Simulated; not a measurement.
# What Ag3Sb (model cell, started as anti-ReO3 type) distorts into

Wanted: the energy along a soft mode of Ag3Sb (model cell, started as anti-ReO3 type) and the structure at the end.

Calculated with an electronic-structure code; DFT r2SCAN, scalar-relativistic, plane waves, PAW.

The structure was built from a prototype and need not be the compound's stable phase.

In doubt: the program warns that the response may not be converged on this k-mesh (step 2), which bears on the force constants and all frequencies.

## Step 1: The structure

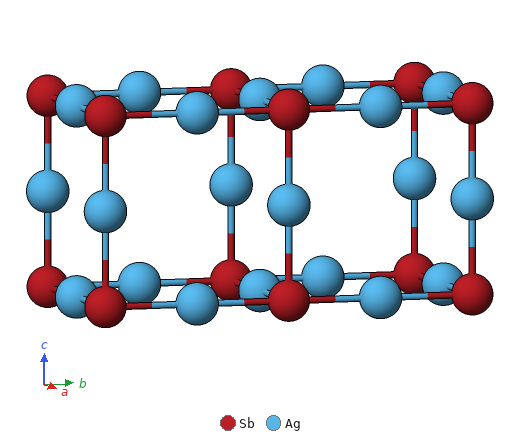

Start, viewed slightly off an axis; antimony red, silver blue. 1×2×1 cells are drawn. Some periodic images of atoms are drawn too.

## Step 2: Modes at Γ

The cell comes from relaxations at this level that are not shown. The zone centre is the only wavevector solved here; it holds the modes that light can see, as far as symmetry allows. The response to a homogeneous field gives the Born charges and the dielectric tensor.

input.yaml reads:

```yaml
crystal:
  lattice:
    - [5.2802799555, 0.0, 0.0]
    - [0.0, 5.2802799555, 0.0]
    - [0.0, 0.0, 5.2802799555]
  atoms:
    - { symbol: Sb, position: [0.0, 0.0, 0.0] }
    - { symbol: Ag, position: [0.5, 0.0, 0.0] }
    - { symbol: Ag, position: [0.0, 0.5, 0.0] }
    - { symbol: Ag, position: [0.0, 0.0, 0.5] }
kpoints:
  mp_grid: { grid: [6, 6, 6] }
hamiltonian:
  xc: r2scan
scf:
  occupations: { method: fixed }
output:
  eigenvalues: true
phonons:
  method: dfpt
  dielectric: true
  rigid_motions: translations
```

Started as:

```
dft run input.yaml --threads 4 --pin off --max-ram 7168MiB --backend cpu --events-out ev --progress --plain --runs-dir out
```

Numbers of over 12 decimals in the logs are rounded to 6 here.

The log of the run:

```text
Engine: dft, aarch64-unknown-linux-gnu
Pseudopotentials: kind: paw
Pseudopotential: Sb, paw, valence charge 15, recommended cutoff 500 eV (meta_gga), Sb.paw
Pseudopotential: Ag, paw, valence charge 19, recommended cutoff 500 eV (meta_gga), Ag.paw
Functional definition: r2SCAN
  parameter k0 = 0.174
  parameter k1 = 0.065
  parameter a1 = 4.9479
  exchange = r2scan_x(k0 = k0, k1 = k1, a1 = a1)
  correlation = r2scan_c
Crystal: 4 atoms, lattice volume = 147.221 Å³
Basis set: ecut = 500 eV, 3743 PW (Γ), exchange–correlation on 200×200×200 points (125 copies of the dense FFT grid, shifted against one another)
Bands: 44, of which v1, the nominal top of the filled ones, is band 36 counted from 1 (35 counted from 0)
Symmetry: 48 space group operations
k-points: 80 of 216 (irreducible under 2 space group operations, time reversal used)
Non-local potential: Sb, projectors of the file, l = 0: 2, l = 1: 2, l = 2: 2, l = 3: 2
Non-local potential: Ag, projectors of the file, l = 0: 3, l = 1: 2, l = 2: 2, l = 3: 1
PAW form: soft (Blöchl's): semilocal exchange-correlation on the pseudo side does not see the compensation charge
PAW frozen core: Sb, regenerated for the run's functional (the file was generated under x = pbe(κ = 0.804, μ = 0.219515), c = pbe(β = 0.066725))
PAW frozen core: Ag, regenerated for the run's functional (the file was generated under x = pbe(κ = 0.804, μ = 0.219515), c = pbe(β = 0.066725))
PAW one-centre angular grid: Sb, 590 points (default); XC on 160 Gauss nodes
PAW one-centre angular grid: Ag, 590 points (default); XC on 160 Gauss nodes
Initial density: superposition of atomic densities (neutral atoms: chi_scale 0, normalization atom), corrected by the library's trained network
Initial wavefunctions: pseudopotential atomic-orbital guess
Functional: x = r2scan, c = r2scan; τ floored in thin density (d = 2e-4 eV/Å³)
SCF iter   1: F=—  HF=-29309.223874 eV  |F-HF|=—  |Δ(HF+E_count)|=         —  Δρ=6.42e-3  dr2=6.82e-2  dr2_τ=1.29e-2  ethr=1.77e-3  ⟨swp⟩=5.1  Hψ=12119  notcnv=0  defer=453
preconditioner: auto → Resta (q_TF=auto, 2.422 Å⁻¹)  ε∞=5.5  [insulator: Δε(μ)=1.862 eV  Ē_g=8.920 eV  n_scr=32 (ndim 8)  ℏωp=18.9 eV  f_vac=0.316  ε∞_Penn≈5.5]
SCF iter   2: F=—  HF=-29309.215371 eV  |F-HF|=—  |Δ(HF+E_count)|=   8.50e-3  Δρ=3.09e-3  dr2=1.13e-2  dr2_τ=1.39e-3  ethr=9.47e-5  ⟨swp⟩=2.2  Hψ=5769  notcnv=0  defer=471
SCF iter   3: F=—  HF=-29309.214737 eV  |F-HF|=—  |Δ(HF+E_count)|=   6.34e-4  Δρ=1.04e-3  dr2=2.75e-3  dr2_τ=5.72e-5  ethr=1.57e-5  ⟨swp⟩=2.7  Hψ=4003  notcnv=0  defer=473
SCF iter   4: F=—  HF=-29309.214209 eV  |F-HF|=—  |Δ(HF+E_count)|=   5.28e-4  Δρ=2.23e-4  dr2=1.28e-4  dr2_τ=3.74e-6  ethr=3.83e-6  ⟨swp⟩=2.1  Hψ=4983  notcnv=0  defer=472
SCF iter   5: F=—  HF=-29309.214234 eV  |F-HF|=—  |Δ(HF+E_count)|=   2.51e-5  Δρ=7.71e-5  dr2=1.20e-5  dr2_τ=6.86e-7  ethr=1.78e-7  ⟨swp⟩=2.0  Hψ=4913  notcnv=0  defer=469
SCF iter   6: F=—  HF=-29309.214242 eV  |F-HF|=—  |Δ(HF+E_count)|=   7.63e-6  Δρ=2.78e-5  dr2=2.11e-6  dr2_τ=2.90e-8  ethr=1.67e-8  ⟨swp⟩=2.0  Hψ=5251  notcnv=0  defer=355
SCF iter   7: F=—  HF=-29309.214249 eV  |F-HF|=—  |Δ(HF+E_count)|=   7.08e-6  Δρ=8.63e-6  dr2=2.02e-7  dr2_τ=1.11e-8  ethr=2.93e-9  ⟨swp⟩=2.0  Hψ=4916  notcnv=0  defer=332
SCF iter   8: F=—  HF=-29309.214249 eV  |F-HF|=—  |Δ(HF+E_count)|=   4.87e-7  Δρ=3.47e-6  dr2=4.50e-8  dr2_τ=2.77e-10  ethr=2.81e-10  ⟨swp⟩=2.0  Hψ=4851  notcnv=0  defer=332
SCF iter   9: F=—  HF=-29309.214249 eV  |F-HF|=—  |Δ(HF+E_count)|=   2.17e-7  Δρ=9.13e-7  dr2=1.93e-9  dr2_τ=4.15e-11  ethr=6.25e-11  ⟨swp⟩=2.5  Hψ=4893  notcnv=0  defer=332
SCF iter  10: F=-29309.214249 eV  HF=-29309.214249 eV  |F-HF|=1.71e-10  |Δ(HF+E_count)|=   8.80e-9  Δρ=1.92e-7  dr2=6.25e-11  dr2_τ=1.63e-12  ethr=1.00e-12  ⟨swp⟩=14.2  Hψ=24716  notcnv=0
SCF 1 converged in 10 iterations: F = -29309.214249 eV  dr2 = 6.25e-11
  greatest PAW one-centre occupation: 1.001 electrons in one spin orbital (limit 2), on the Ag atom at site 3 (counted from 0), in its partial waves of l = 1
DFPT response loops at Γ: preconditioner auto → none (the input reference at scf.mixing.eps_inf says where Resta's filter doesn't serve); β = 0.50; Broyden in place of MSR1
── the response to a field inside a basis, on 10×10×10 k-points: an SCF that follows is theirs, and a resumed run solves both again ──
Bands: 37, of which v1, the nominal top of the filled ones, is band 36 counted from 1 (35 counted from 0)
k-points: 35 of 1000
Initial density: handed on by an earlier stage of this run
Initial wavefunctions: pseudopotential atomic-orbital guess (no wavefunctions were taken with the density)
Eigensolver: Dense (35 Hₖ)
SCF iter   1: F=—  HF=-29309.164980 eV  |F-HF|=—  |Δ(HF+E_count)|=         —  Δρ=1.65e-4  dr2=5.12e-5  dr2_τ=6.62e-6  ethr=1.00e-1
preconditioner: auto → Resta (q_TF=auto, 2.422 Å⁻¹)  ε∞=10.4  [insulator: Δε(μ)=1.916 eV  Ē_g=6.165 eV  n_scr=32 (ndim 8)  ℏωp=18.9 eV  f_vac=0.322  ε∞_Penn≈10.4]
SCF iter   2: F=—  HF=-29309.164978 eV  |F-HF|=—  |Δ(HF+E_count)|=   1.54e-6  Δρ=7.27e-5  dr2=1.70e-5  dr2_τ=6.59e-7  ethr=7.11e-8
SCF iter   3: F=—  HF=-29309.164977 eV  |F-HF|=—  |Δ(HF+E_count)|=   1.02e-6  Δρ=2.80e-5  dr2=3.51e-6  dr2_τ=1.00e-7  ethr=2.36e-8
SCF iter   4: F=—  HF=-29309.164976 eV  |F-HF|=—  |Δ(HF+E_count)|=   8.18e-7  Δρ=9.48e-6  dr2=3.06e-7  dr2_τ=1.03e-8  ethr=4.87e-9
SCF iter   5: F=-29309.164977 eV  HF=-29309.164976 eV  |F-HF|=6.36e-8  |Δ(HF+E_count)|=   2.07e-7  Δρ=3.29e-6  dr2=3.19e-8  dr2_τ=6.67e-10  ethr=4.25e-10
SCF 1 converged in 5 iterations: F = -29309.164977 eV  dr2 = 3.19e-8
  greatest PAW one-centre occupation: 1.001 electrons in one spin orbital (limit 2), on the Ag atom at site 2 (counted from 0), in its partial waves of l = 1
DFPT response loops at Γ: mixed as the last ones told, above
WARN: field response: ε∞ stands inside a basis, on 10×10×10 points; the force constants stand on the 6×6×6 k-mesh, whose period is 10.22 times the interband length at k = (0.0000, -0.5000, -0.5000), direct gap 1.709 eV, under 14: take them and everything formed from them as unconverged, and compare with a denser kpoints.mp_grid
SCF converged after 10 iterations
Free energy (F): -29309.214249 eV
Harris-Foulkes:  -29309.214249 eV  (|F-HF|=1.71e-10)
Internal energy: -29309.214249 eV  (E = F + TS)
E sigma→0 (E₀):  -29309.214249 eV
Fermi energy:    5.384172 eV
--- Per-component energies (eV) ---
  E_band       = -1616.119260
  E_kinetic    = 1791.416317
  E_local      = -13950.372265  (includes V_loc(G=0)·N_el)
  E_nonlocal   = 613.160321
  E_hartree    = 6276.615199
  E_xc         = -658.005546
  E_vxc        = -886.731119  (∫ρ·V_xc dr)
  E_paw        = -16376.589993  (= ΣΔE_a)
  E_vpaw       = -1801.559749  (= ΣTr[D̂ρ^β])
  E_aug_tail   = 0.000196  (compensation charges beyond the density's cutoff)
  E_vtau       = 64.736418  (kinetic-family band-sum trace: ∫τ·v_τ [+ j·A + Jᵃ·Aᵃ] dr)
  E_ewald      = -7004.416584
  E_core_change = -1.021895  (= ΣΔE_core)
  E_smearing   = -0.000000  (= −TS)
  E_closure    = -0.000000  (closes the sum)
  Σ components = -29309.214249   (vs F -29309.214249, Δ=0.00e0)
--- Band table (eV; the first three rows and the last of 80) ---
  k-point 0: bands = [... 32 lower, 2.1741, 3.8719, 3.8719, 3.8719, 7.2460, 7.5086, 7.5086, 11.7633, ... 4 higher]
  k-point 1: bands = [... 32 lower, 2.1503, 3.5260, 4.0894, 4.0894, 7.3346, 7.5648, 8.4199, 11.2854, ... 4 higher]
  k-point 2: bands = [... 32 lower, 2.1085, 3.1616, 4.4927, 4.4927, 7.3215, 7.6953, 9.9450, 10.8390, ... 4 higher]
  k-point 79: bands = [... 32 lower, 2.0946, 4.5283, 4.5283, 4.5283, 7.4658, 7.4658, 7.4658, 10.9171, ... 4 higher]
--- Phonons (Γ-DFPT): 3 representative perturbations + reference, on 80 of 216 k-points (Σ response iterations 21) ---
  k mesh reduced under 2 symmetry operations, with k and −k counted as one. Each operation leaves every solved perturbation unchanged. A smaller set is not considered because the functional reads the kinetic-energy density
  ASR residual: 3.461e-4 → 0.000e0 eV/Å²; symmetrization residual: 8.238e-5 eV/Å²
  ASR residual per site (eV/Å²): 2.07e-4 3.46e-4 3.46e-4 3.46e-4
  Γ frequencies (cm⁻¹): -54.92 -54.92 -54.92 -38.89 -38.89 -38.89 0.00 0.00 0.00 218.27 218.27 218.27
  ε∞ (high-frequency dielectric tensor):
        6.520468     0.000000     0.000000
        0.000000     6.520468     0.000000
        0.000000     0.000000     6.520468
  softest optical mode at Γ: -54.92 cm⁻¹; the repairs (sum rule, projections) moved no ω² at Γ by more than (1.83 cm⁻¹)²
  Born effective charges Z* (e; rows j = field, columns β = displacement):
    site 0:
        -1.35643   -0.00000    0.00000
         0.00000   -1.35643    0.00000
         0.00000    0.00000   -1.35643
    site 1:
         1.29386    0.00000    0.00000
         0.00000    0.03129    0.00000
         0.00000   -0.00000    0.03129
    site 2:
         0.03129   -0.00000    0.00000
        -0.00000    1.29386    0.00000
         0.00000   -0.00000    0.03129
    site 3:
         0.03129    0.00000    0.00000
        -0.00000    0.03129   -0.00000
         0.00000    0.00000    1.29386
  Z* charge neutrality: 1.266e-2 e pre-enforcement
  solved inside a basis spanned on kpoints, on 10×10×10 k-points, its susceptibility summed on 12×12×12: ε∞ is read to err by 3.6e-2, Z* by 3.0e-2 e (field_mesh: kpoints solves on kpoints); Z* is corrected for what the basis lacks
  optical modes at Γ without the LO–TO term, one row a degenerate level:
      ω (cm⁻¹)  modes    IR ((D/Å)²/amu)
        -54.92      3             0.0071
        -38.89      3             0.0000
        218.27      3             2.1142
  optical modes at Γ + LO–TO along q̂ = [1.0000, 0.0000, 0.0000]:
      ω (cm⁻¹)  modes    IR ((D/Å)²/amu)
        -54.92      2             0.0047
        -54.87      1             0.0022
        -38.89      3             0.0000
        218.27      2             1.4094
        221.82      1             0.7049
  optical modes at Γ + LO–TO along q̂ = [0.0000, 1.0000, 0.0000]:
      ω (cm⁻¹)  modes    IR ((D/Å)²/amu)
        -54.92      2             0.0047
        -54.87      1             0.0022
        -38.89      3             0.0000
        218.27      2             1.4094
        221.82      1             0.7049
  optical modes at Γ + LO–TO along q̂ = [0.0000, 0.0000, 1.0000]:
      ω (cm⁻¹)  modes    IR ((D/Å)²/amu)
        -54.92      2             0.0047
        -54.87      1             0.0022
        -38.89      3             0.0000
        218.27      2             1.4094
        221.82      1             0.7049
```

The job ended after 4.2 min (4 threads of Arm Neoverse V2, shared host; peak memory 4 GiB; 16 min of CPU time).

Numbers from this step:

| Item | Value |
| --- | --- |
| gap on the k-mesh | 1.709 eV |
| volume per atom | 36.81 Å³ |
| sum-rule residual before enforcement | 3.46e-4 eV/Å² |
| miss of the charge sum rule | 0.01266 e |
| estimated error of the dielectric tensor | 0.03590 |
| estimated error of the Born charges | 0.02975 e |
| point group | m-3m |
| highest optical mode at the zone centre (no LO-TO term) | 218.3 cm⁻¹ |
| lowest optical zone-centre mode | -54.92 cm⁻¹ |
| mean high-frequency dielectric constant | 6.521 |
| largest Born charge (third of the trace) | -1.356 e |
| top of the zone-centre spectrum with the field | 221.8 cm⁻¹ |

Without the LO-TO term. Patterns of degenerate modes are one choice out of their space. The modes at Γ (shares of kinetic energy by element, %) (negative means imaginary):

| mode | frequency (cm⁻¹) | symmetry | Sb % | Ag % |
| --- | --- | --- | --- | --- |
| 1 | -54.9 | T1u | 27 | 73 |
| 2 | -54.9 | T1u | 27 | 73 |
| 3 | -54.9 | T1u | 27 | 73 |
| 4 | -38.9 | T2u | 0 | 100 |
| 5 | -38.9 | T2u | 0 | 100 |
| 6 | -38.9 | T2u | 0 | 100 |
| 7 | 0.0 | acoustic | 27 | 73 |
| 8 | 0.0 | acoustic | 27 | 73 |
| 9 | 0.0 | acoustic | 27 | 73 |
| 10 | 218.3 | T1u | 45 | 55 |
| 11 | 218.3 | T1u | 45 | 55 |
| 12 | 218.3 | T1u | 45 | 55 |

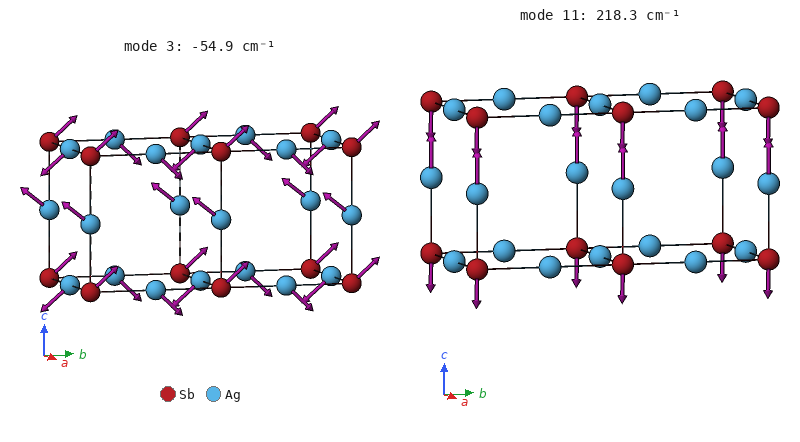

Displacement patterns of modes 3 and 11 at Γ; arrows are exaggerated. 1×2×1 cells are drawn. Some periodic images of atoms are drawn too.

Before it was imposed, the acoustic sum rule was missed by 3.5e-4 eV/Å² and the charge sum rule by 0.013 e. Small misses are needed for a sound result but don't prove that mesh and cutoff are converged. The lowest optical mode is imaginary, 54.9i cm⁻¹, so the energy falls along it.

The log warns of the k mesh: “the force constants stand on the 6×6×6 k-mesh, whose period is 10.22 times the interband length at k = (0.0000, -0.5000, -0.5000), direct gap 1.709 eV, under 14: take them and everything formed from them as unconverged”.

## Step 3: The mode frozen in, largest atomic shift 0 Å

The mode followed lies at Γ with frequency 54.9i cm⁻¹ and is 3-fold degenerate, the softest among the wavevectors solved. At small amplitude the distorted cell has space group no. 160 by a symmetry search on the positions. The undistorted cell that holds it gives the zero of energy on the same k mesh.

input.yaml, the sections that differ from step 2:

```yaml
scf:
  occupations: { method: gaussian, width: 0.02 }
output:
  forces: true
  stress: true
  eigenvalues: true
# crystal, kpoints, hamiltonian: as in step 2
# phonons: removed
```

The log of the run:

```text
[...]
Crystal: 4 atoms, lattice volume = 147.221 Å³
Basis set: ecut = 500 eV, 3743 PW (Γ), exchange–correlation on 160×160×160 points (64 copies of the dense FFT grid, shifted against one another)
Bands: 44, of which v1, the nominal top of the filled ones, is band 36 counted from 1 (35 counted from 0)
Symmetry: 48 space group operations
[...]
k-points: 20 of 216
[...]
k-point 0: bands = [... 32 lower, 2.1740, 3.8718, 3.8718, 3.8718, 7.2458, 7.5086, 7.5086, 11.7632, ... 3 higher]
  k-point 1: bands = [... 32 lower, 2.1502, 3.5259, 4.0893, 4.0893, 7.3344, 7.5647, 8.4197, 11.2850, ... 3 higher]
  k-point 2: bands = [... 32 lower, 2.1084, 3.1615, 4.4927, 4.4927, 7.3215, 7.6952, 9.9445, 10.8389, ... 3 higher]
  k-point 19: bands = [... 32 lower, 2.0945, 4.5282, 4.5282, 4.5282, 7.4657, 7.4657, 7.4657, 10.9159, ... 3 higher]
[key lines of the parts left out:]
SCF converged after 8 iterations
Free energy (F): -29309.214249 eV
Fermi energy:    6.238541 eV
P = ⅓ Tr σ = -0.0021 GPa (-0.021 kbar)
```

It took 3.5 s on 4 threads; peak memory 0.75 GiB.

Numbers from this step:

```
pressure                         : -0.002126 GPa
energy from the undistorted cell : 0 meV/atom
```

At this level the gap is 1.71 eV on the k-mesh of the self-consistent run, which can miss the band edges.

## Step 4: The mode frozen in, largest atomic shift 0.45 Å

The atoms are moved along the unstable eigenvector, the largest shift by 0.45 Å, with the cell fixed.

input.yaml, the sections that differ from step 3:

```yaml
crystal:
  lattice:
    - [5.2802799555, 0.0, 0.0]
    - [0.0, 5.2802799555, 0.0]
    - [0.0, 0.0, 5.2802799555]
  atoms:
    - { symbol: Sb, position: [0.04920338, -0.04920338, -0.04920338] }
    - { symbol: Ag, position: [0.545910598, 0.0507253162, 0.0507253162] }
    - { symbol: Ag, position: [-0.0507253162, 0.454089402, 0.0507253162] }
    - { symbol: Ag, position: [-0.0507253162, 0.0507253162, 0.454089402] }
# kpoints, hamiltonian, scf, output: as in step 3
```

The log of the run:

```text
[...]
Crystal: 4 atoms, lattice volume = 147.221 Å³
Basis set: ecut = 500 eV, 3743 PW (Γ), exchange–correlation on 160×160×160 points (64 copies of the dense FFT grid, shifted against one another)
Bands: 44, of which v1, the nominal top of the filled ones, is band 36 counted from 1 (35 counted from 0)
Symmetry: 6 space group operations
[...]
k-point 0: bands = [... 32 lower, 2.3167, 3.7415, 4.7954, 4.7954, 6.9927, 7.4816, 7.4816, 11.8914, ... 3 higher]
  k-point 1: bands = [... 32 lower, 2.3036, 3.6225, 4.4682, 4.9283, 7.0666, 7.5793, 8.4495, 11.0357, ... 3 higher]
  k-point 2: bands = [... 32 lower, 2.2786, 3.1006, 4.6119, 5.1905, 7.1558, 7.8418, 9.2536, 10.8292, ... 3 higher]
  k-point 31: bands = [... 32 lower, 2.3391, 3.9362, 4.2875, 4.2875, 6.7006, 7.4147, 7.4147, 10.7551, ... 3 higher]
[key lines of the parts left out:]
SCF converged after 8 iterations
Free energy (F): -29309.475687 eV
Fermi energy:    6.057921 eV
P = ⅓ Tr σ = -2.3583 GPa (-23.583 kbar)
```

Run time: 8.5 s. Hardware: 4 threads; peak memory 0.72 GiB; 33 s of CPU time.

Numbers from this step:

- pressure: -2.358 GPa
- gap on the k-mesh: 1.286 eV
- energy from the undistorted cell: -65.36 meV/atom

The energy, extrapolated to zero smearing, is -65.36 meV/atom against the undistorted cell.

The run ends at a pressure of -2.36 GPa, with forces up to 0.090 eV/Å.

## Step 5: Energy along the mode, all amplitudes (two of the runs are shown above)

An imaginary frequency means negative curvature, so the energy should fall and then rise again as anharmonic terms take over.

This step gave:

```
depth at the lowest point sampled  : 65.36 meV/atom
largest atomic shift at that point : 0.45 Å
```

Energy from the parent against largest atomic shift:

| largest atomic shift (Å) | energy from the parent (meV/atom) |
| --- | --- |
| 0.000 | 0 |
| 0.040 | -0.982 |
| 0.080 | -3.87 |
| 0.140 | -11.4 |
| 0.220 | -25.9 |
| 0.320 | -46.8 |
| 0.450 | -65.4 |
| 0.600 | -35.8 |

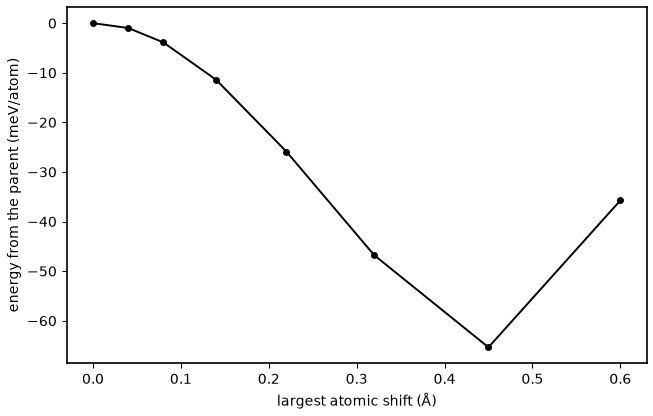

Energy from the parent, plotted against largest atomic shift.

Displacement at unit largest shift by atom:

| atom | x (Å) | y (Å) | z (Å) | size |
| --- | --- | --- | --- | --- |
| Sb1 | 0.577 | -0.577 | -0.577 | 0.999 |
| Ag2 | 0.539 | 0.595 | 0.595 | 0.999 |
| Ag3 | -0.595 | -0.539 | 0.595 | 0.999 |
| Ag4 | -0.595 | 0.595 | -0.539 | 0.999 |

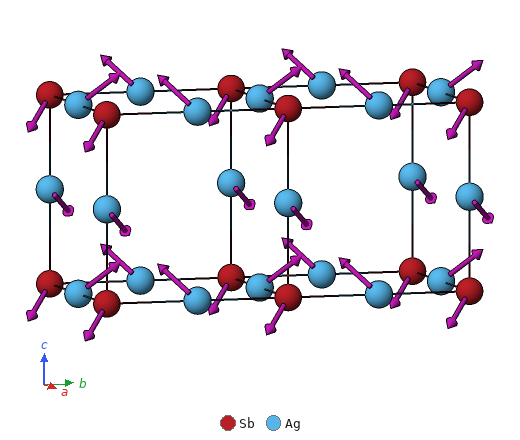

Displacement at unit largest shift as arrows, the longest 0.999 Å. 1×2×1 cells are drawn. Some periodic images of atoms are drawn too.

The lowest of the steps tried is at 0.45 Å, 65.4 meV/atom below the parent; the bottom of the well need not coincide with a step.

(Part 1 of 2 ends here.)

[Logs are printed without paths, hosts, clocks, repeated set-up lines and the standing remarks that a program may print on its own settings, such as how far it seeks lower states.]

[Hosts, paths, dates, database ids (printed as entryN), source tags and the programs' standing remarks are cut or masked in the printed files.]
